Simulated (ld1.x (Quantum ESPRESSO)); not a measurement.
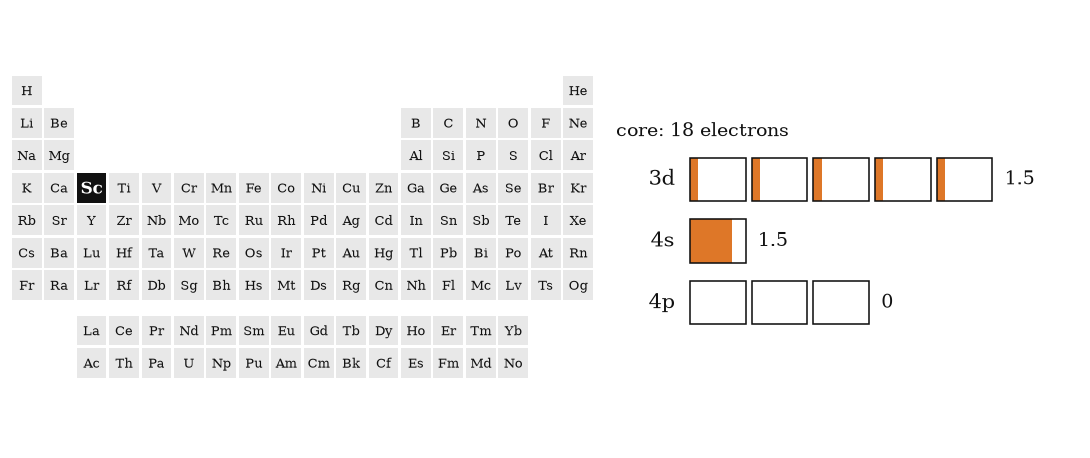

**Figure 1.** Left, the place of scandium in the periodic table; right, the valence shells of the reference configuration: a box for each of the 2l + 1 orbitals, shaded by the share of the shell that is filled, with the electron count at the right.

Pseudopotential generation, with input and output: Sc

Scandium (Sc, Z = 21), core [Ar], reference valence 3d1.5 4s1.5 4p0, valence charge 3. Level asked for: TM potential, Wu–Cohen, scalar-relativistic, made with ld1.x (Quantum ESPRESSO) 7.5.

### Input
```
 &input
   title='Sc', zed=21., rel=1, dft='WC', iswitch=3,
   config='[Ar] 3d1.5 4s1.5 4p0',
   nld=3, rlderiv=3.35, eminld=-2.0, emaxld=5.0, deld=0.02
 /
 &inputp
   pseudotype=2, tm=.true., lloc=0,
   nlcc=.true., new_core_ps=.true., rcore=1.85,
   file_pseudopw='Sc.UPF', file_wfcaegen='ae.wfc', file_wfcncgen='nc.wfc', file_beta='beta', file_chi='chi'
 /
3
4P  2  1   0.00   0.00  3.10  3.10  0.0
3D  3  2   1.50   0.00  2.35  2.35  0.0
4S  1  0   1.50   0.00  3.02  3.02  0.0
 &test
   configts(1)='3d1.5 4s1.5 4p0'
 /
```

Launched with:
```bash
ld1.x < Sc.in > Sc.out
```

### The program's output
```
     Program LD1 v.7.5
     --------------------------- All-electron run ----------------------------

     Sc
     scalar relativistic calculation

     atomic number is 21.00
     dft =WC   lsd =0 sic =0 latt =0  beta=0.20 tr2=1.0E-14
     Exchange-correlation= WC
                           (   1   4  11   4   0   0   0)
     mesh =1173 r(mesh) = 100.03074 a.u. xmin = -7.00 dx = 0.01250
     1 Ry =  13.60569312 eV, c = 137.03599908

     n l     nl                  e(Ry)          e(Ha)          e(eV)
     1 0     1S 1( 2.00)      -322.9413      -161.4706     -4393.8400
     2 0     2S 1( 2.00)       -34.6901       -17.3450      -471.9823
     2 1     2P 1( 6.00)       -28.3940       -14.1970      -386.3202
     3 0     3S 1( 2.00)        -3.9082        -1.9541       -53.1734
     3 1     3P 1( 6.00)        -2.3475        -1.1737       -31.9387
     3 2     3D 1( 1.50)        -0.1538        -0.0769        -2.0920
     4 0     4S 1( 1.50)        -0.2798        -0.1399        -3.8068
     4 1     4P 1( 0.00)        -0.0919        -0.0459        -1.2499

     final scf error:  9.0E-15 reached in  26 iterations

     Etot =   -1527.372298 Ry,    -763.686149 Ha,  -20780.958766 eV

     Ekin =    1538.947454 Ry,     769.473727 Ha,   20938.446792 eV
     Encl =   -3631.714111 Ry,   -1815.857055 Ha,  -49411.987701 eV
     Eh   =     642.569144 Ry,     321.284572 Ha,    8742.598588 eV
     Exc  =     -77.174785 Ry,     -38.587393 Ha,   -1050.016445 eV

     normalization and overlap integrals

     s(1S/1S) =  1.000000  <r> =   0.0731  <r2> =    0.0072  r(max) =   0.0476
     s(2S/2S) =  1.000000  <r> =   0.3438  <r2> =    0.1399  r(max) =   0.2845
     s(2P/2P) =  1.000000  <r> =   0.3078  <r2> =    0.1170  r(max) =   0.2329
     s(3S/3S) =  1.000000  <r> =   1.0795  <r2> =    1.3462  r(max) =   0.9328
     s(3P/3P) =  1.000000  <r> =   1.1770  <r2> =    1.6374  r(max) =   0.9685
     s(3D/3D) =  1.000000  <r> =   2.0897  <r2> =    6.2360  r(max) =   1.1252
     s(4S/4S) =  1.000000  <r> =   3.8283  <r2> =   16.8866  r(max) =   3.2155
     s(4P/4P) =  1.000000  <r> =   5.3046  <r2> =   33.1823  r(max) =   4.1807

     ------------------------ End of All-electron run ------------------------

     --------------------- Generating NC pseudopotential ---------------------

      Generating local pot.: lloc=0, matching radius rcloc =   3.0200

      Computing core charge for nlcc:

       r > 1.86 : true rho core
      Core charge pseudized with two Bessel functions
      Integrated core pseudo-charge :   7.71

      Wfc   4P  rcut= 3.097  Using Troullier-Martins method

      Wfc   3D  rcut= 2.352  Using Troullier-Martins method

     ------------------- End of pseudopotential generation -------------------

     --------------------------- All-electron run ----------------------------

     Sc
     scalar relativistic calculation

     atomic number is 21.00
     dft =WC   lsd =0 sic =0 latt =0  beta=0.20 tr2=1.0E-14
     Exchange-correlation= WC
                           (   1   4  11   4   0   0   0)
     mesh =1173 r(mesh) = 100.03074 a.u. xmin = -7.00 dx = 0.01250
     1 Ry =  13.60569312 eV, c = 137.03599908

     n l     nl                  e(Ry)          e(Ha)          e(eV)
     1 0     1S 1( 2.00)      -322.9413      -161.4706     -4393.8400
     2 0     2S 1( 2.00)       -34.6901       -17.3450      -471.9823
     2 1     2P 1( 6.00)       -28.3940       -14.1970      -386.3202
     3 0     3S 1( 2.00)        -3.9082        -1.9541       -53.1734
     3 1     3P 1( 6.00)        -2.3475        -1.1737       -31.9387
     3 2     3D 1( 1.50)        -0.1538        -0.0769        -2.0920
     4 0     4S 1( 1.50)        -0.2798        -0.1399        -3.8068
     4 1     4P 1( 0.00)        -0.0919        -0.0459        -1.2499

     final scf error:  9.0E-15 reached in  26 iterations

     Etot =   -1527.372298 Ry,    -763.686149 Ha,  -20780.958766 eV

     Ekin =    1538.947454 Ry,     769.473727 Ha,   20938.446792 eV
     Encl =   -3631.714111 Ry,   -1815.857055 Ha,  -49411.987701 eV
     Eh   =     642.569144 Ry,     321.284572 Ha,    8742.598588 eV
     Exc  =     -77.174785 Ry,     -38.587393 Ha,   -1050.016445 eV

     normalization and overlap integrals

     s(1S/1S) =  1.000000  <r> =   0.0731  <r2> =    0.0072  r(max) =   0.0476
     s(2S/2S) =  1.000000  <r> =   0.3438  <r2> =    0.1399  r(max) =   0.2845
     s(2P/2P) =  1.000000  <r> =   0.3078  <r2> =    0.1170  r(max) =   0.2329
     s(3S/3S) =  1.000000  <r> =   1.0795  <r2> =    1.3462  r(max) =   0.9328
     s(3P/3P) =  1.000000  <r> =   1.1770  <r2> =    1.6374  r(max) =   0.9685
     s(3D/3D) =  1.000000  <r> =   2.0897  <r2> =    6.2360  r(max) =   1.1252
     s(4S/4S) =  1.000000  <r> =   3.8283  <r2> =   16.8866  r(max) =   3.2155
     s(4P/4P) =  1.000000  <r> =   5.3046  <r2> =   33.1823  r(max) =   4.1807

     ------------------------ End of All-electron run ------------------------

     Computing logarithmic derivative in   3.35935

 %%%%%%%%%%%%%%%%%%%%%%%%%%%%%%%%%%%%%%%%%%%%%%%%%%%%%%%%%%%%%%%%%%%%%%%%%%%%%%
     Error in routine run_pseudo (1):
     Errors in PS-KS equation
 %%%%%%%%%%%%%%%%%%%%%%%%%%%%%%%%%%%%%%%%%%%%%%%%%%%%%%%%%%%%%%%%%%%%%%%%%%%%%%

     stopping ...
```

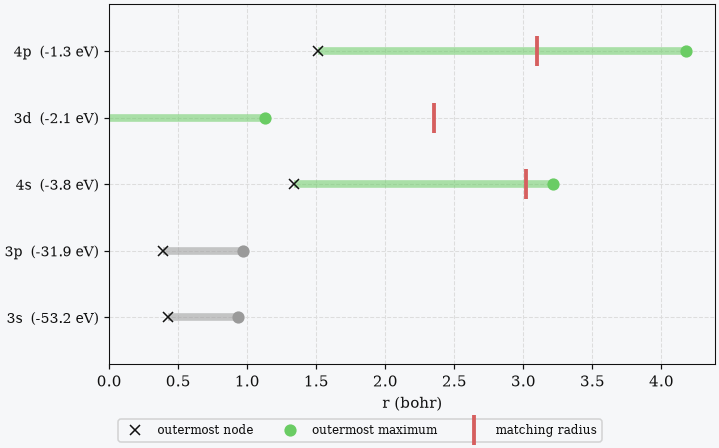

**Figure 2.** Outer shells of the all-electron reference atom: each bar runs from the outermost node (or the nucleus) to the outermost maximum of u(r); the tick is the radius chosen for the pseudo-wave. Shells without a tick have no pseudo-wave of their own. Levels, nodes and maxima are from ld1.x, scalar-relativistic.

- Radii against the shells: 4s: 3.02 bohr, between node and maximum; 3d: 2.35 bohr, outside the maximum; 4p: 3.10 bohr, between node and maximum.

### What the run reported

| quantity | value |
| --- | --- |
| outcome | ended with an error |
| hardware | 1 CPU thread, shared host |

### Diagnosis

The generator stopped with the message “run_pseudo: Errors in PS-KS equation”. In words: the pseudo-atom solver did not find the valence states with the expected number of nodes, which is the usual sign of a ghost state.

Time and hardware: the run behind this lasted 0.27 s of wall time on one thread (processor not recorded).
